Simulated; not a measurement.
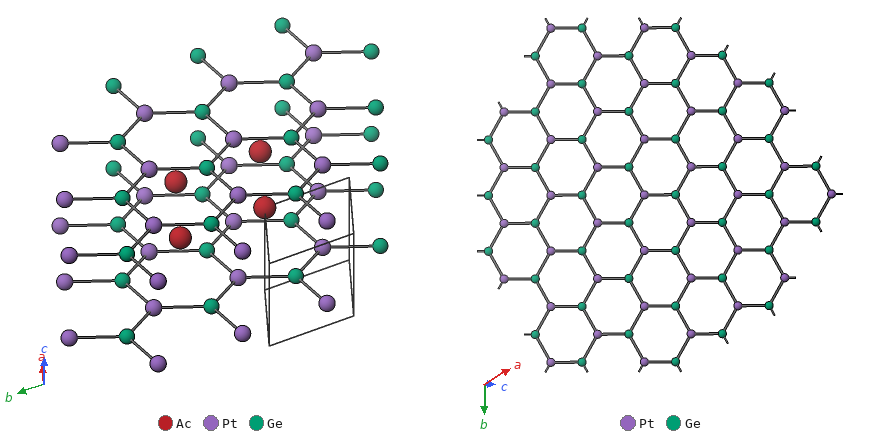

Left: the structure. Right: its underlying net. Nodes are coloured by element. One layer is drawn. Short stubs are edges that leave the cut-out.

AcGePt (space group P-6m2, No. 187): the end point of a relaxation at fixed volume with DFT PBEsol, scalar-relativistic, plane waves, PAW; the starting structure was generated, so it need not be a known form of this composition.

Bonds are taken as Ge–Pt below 2.8 Å; Ac is left out of the net, as the electropositive filling of the structure. The graph is simplified in the usual way: terminal and isolated atoms are pruned, two-connected atoms become edges.

The result is a uninodal 3-connected, two-periodic (layers) net: Pt and Ge are 3-connected nodes. It is the hcb net, known from graphene. The layers lie parallel to (001).

```csv
node,links,point symbol,coordination sequence
Pt and Ge,3,6³,3 6 9 12 15 18
```

Cost: the PBEsol fixed-volume relaxation behind this (3 atoms in its input) took 52 s of wall time on 4 threads (processor not recorded). The program was a development build.
